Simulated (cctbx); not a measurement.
# What bonding does to the structure factors of PtTe₂

PtTe₂ in the trigonal space group P3̄m1, a = 4.080 Å and c = 5.392 Å. Static structure factors of the conventional cell, from a density by PBE in GPAW (a 450 eV cutoff and 7 × 7 × 5 k-points), are set against those of free spherical atoms at the same places. The cell and the atoms were relaxed with PBE first. The right panel gives the relative changes of the structure factors for X-rays and for electrons, without the weakest reflections.

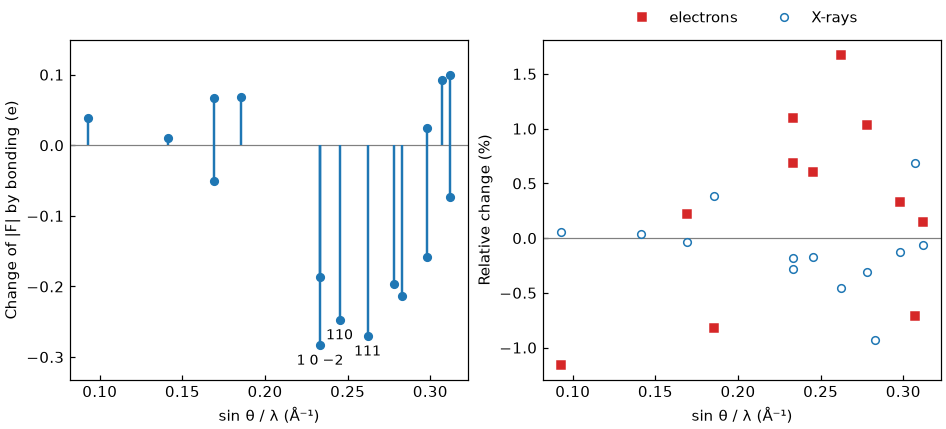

Among the reflections shown the largest change is on 1 0 −2: |F| goes from 100.87 to 100.59 e, a change of −0.3 %. Electrons feel the nuclei and the electrons together, and at low angles the two nearly cancel, so the same change of density weighs more: for electrons the structure factor of 111 changes by 1.7 %, for X-rays by −0.5 %.

| reflection | d (Å) | free atoms (e) | crystal (e) | change (e) |
| --- | --- | --- | --- | --- |
| 001 | 5.392 | 72.88 | 72.92 | 0.039 |
| 100 | 3.534 | 25.51 | 25.52 | 0.010 |
| 101 | 2.956 | 6.04 | 6.10 | 0.067 |
| 1 0 −1 | 2.956 | 145.02 | 144.96 | −0.051 |
| 002 | 2.696 | 17.66 | 17.72 | 0.068 |
| 102 | 2.143 | 105.59 | 105.40 | −0.187 |
| 1 0 −2 | 2.143 | 100.87 | 100.59 | −0.283 |
| 110 | 2.040 | 140.66 | 140.41 | −0.247 |

Values given without a source come from calculations.

Measured cost of this study's runs, whether or not they are used above (Te2Pt), all on 1 thread of Intel Xeon at 2.80GHz (Skylake/Cascade Lake), shared host:

| program | run | level | atoms | k-mesh | cutoff | wall time |
| --- | --- | --- | --- | --- | --- | --- |
| GPAW | SCF and density | PBE | 3 | 7×7×5 | 450 eV | 35 s |
| cctbx | structure factors | – | – | – | – | 0.63 s |

Each time is that of one step. Some steps read the files of earlier runs, which need not all be listed here.
